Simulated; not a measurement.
# 1T-ZnBr₂ 3 layers: electron bands in an electric field

1T-ZnBr₂ 3 layers, with a = 3.744 Å in the plane. Computed with PBE (a plane-wave cutoff of 420 eV and 18 × 18 × 1 k-points). The field stands at right angles to the layer. Each panel has its zero at its own valence-band top.

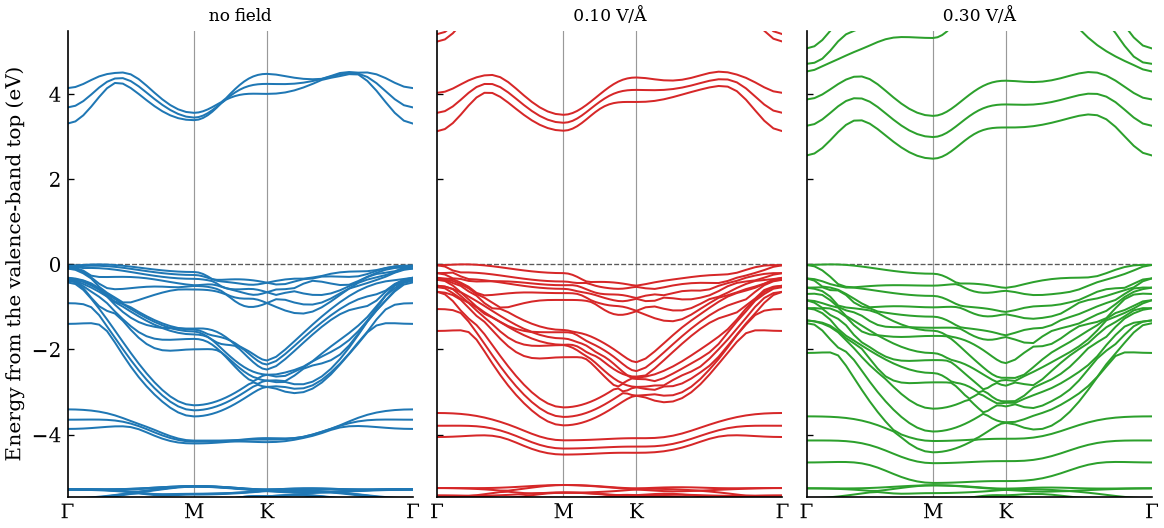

| field | gap on the path (eV) | smallest vertical gap (eV) | valence top | conduction bottom |
| --- | --- | --- | --- | --- |
| no field | 3.31 | 3.34 | between Γ and M (about 25 % of the way from Γ) | Γ |
| 0.10 V/Å | 3.13 | 3.15 | between Γ and M (about 19 % of the way from Γ) | Γ |
| 0.30 V/Å | 2.48 | 2.57 | between Γ and M (about 19 % of the way from Γ) | M |

The gap on this path is largest with no field, 3.31 eV, and smallest with 0.30 V/Å, 2.48 eV. PBE as a rule gives too small a gap, so the measured one is probably larger. Spin–orbit coupling isn't included.

Run times and hardware (PBE-D3(BJ), ZnBr2, 9 atoms, k-mesh 18×18×1, cutoff 420 eV), all on 4 threads of Intel Xeon Platinum 8488C (Sapphire Rapids), shared host:

| run | runs | wall time |
| --- | --- | --- |
| SCF, bands and DOS | 1 | 25 s |
| SCF and bands | 2 | 25 s each |
